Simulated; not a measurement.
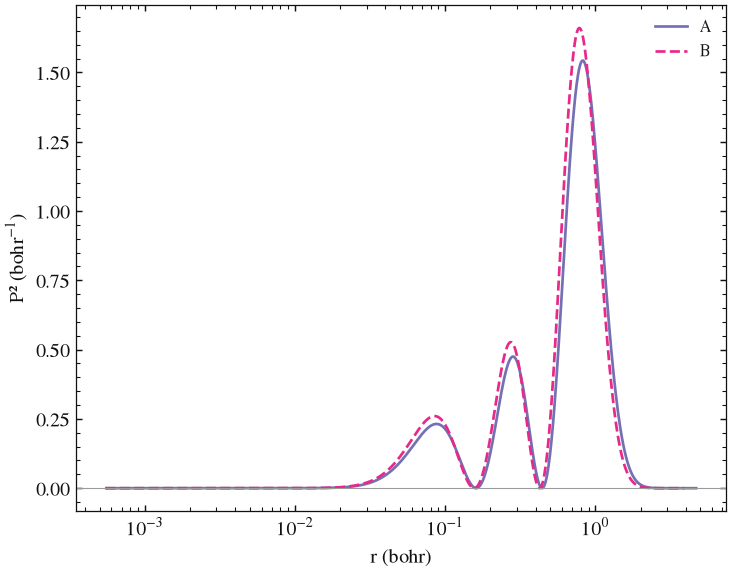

Two nuclei with the same 78 electrons, [Xe] 4f14 5d10, were computed: Th¹²⁺; U¹⁴⁺. Method: scalar-relativistic Kohn-Sham, PBE, spin-unpolarised, spherical densities, finite nucleus; computed with the in-house radial solver.

The plot shows P² of the 5d orbital in both runs (large components where relativistic).

Which curve belongs to which run?

Answer. A is Th¹²⁺ (⟨r⟩ = 0.896 bohr, eigenvalue −253.7 eV); B is U¹⁴⁺ (⟨r⟩ = 0.842 bohr, eigenvalue −314.9 eV). The larger nuclear charge pulls the orbital in.

Time and hardware: two timed runs behind this took 5.2 s of wall time each, on one thread (processor not recorded).
